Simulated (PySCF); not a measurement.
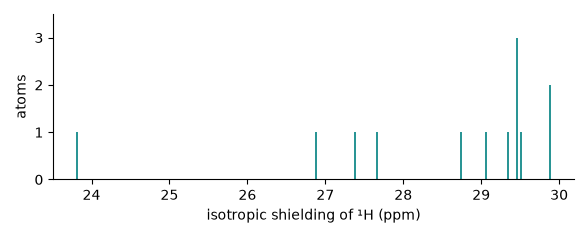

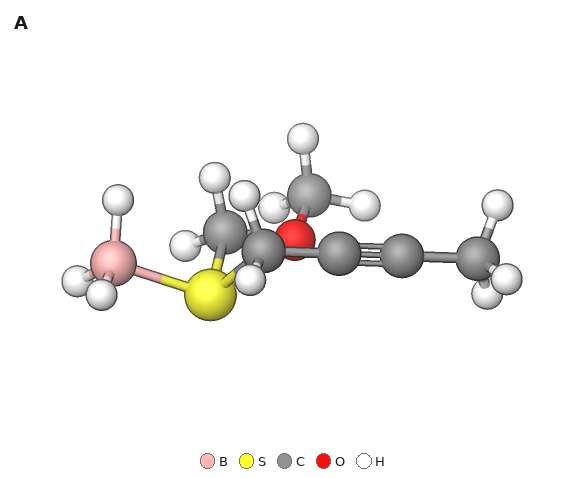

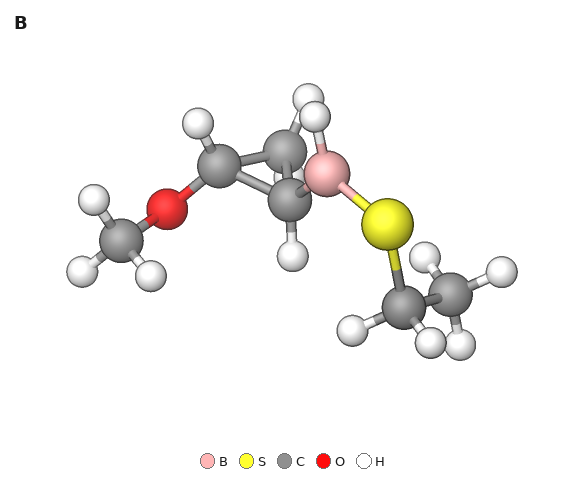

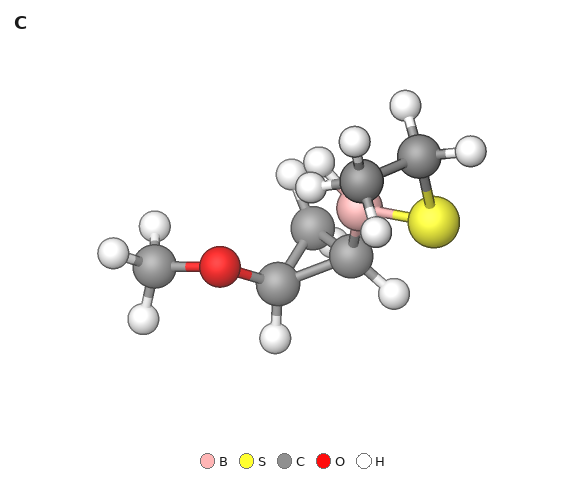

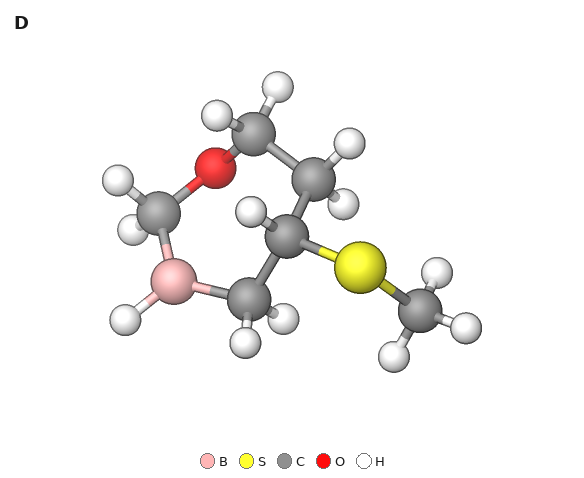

The sticks are computed shieldings of one of the molecules, for one fixed geometry (GFN2-xTB) with near-equal lines merged to their mean. Low shielding means a high chemical shift. Method: GIAO PBE0/pcSseg-1 NMR shielding, non-relativistic, gas phase (PySCF 2.14.0).

> Match the spectrum to a structure.

D, `CS[C@@H]1CBCOCC1`. Its 13 H atoms give lines at 23.81, 26.88, 27.38, 27.66, 28.74, 29.06, 29.34, 29.46 (3 atoms), 29.51, 29.88 (2 atoms) ppm.

The geometry is semi-empirical. Around B such bond lengths and angles can be off by a tenth of an ångström or more and by several degrees, and values that hang on the shape move with them.

Time and hardware: 4 timed runs behind this (PBE0/pcSseg-1 NMR shielding; inputs of 22 atoms) took 2 to 2.9 min of wall time each, on one thread of Intel Xeon at 2.5 GHz. The hosts were shared, so the times are rough.
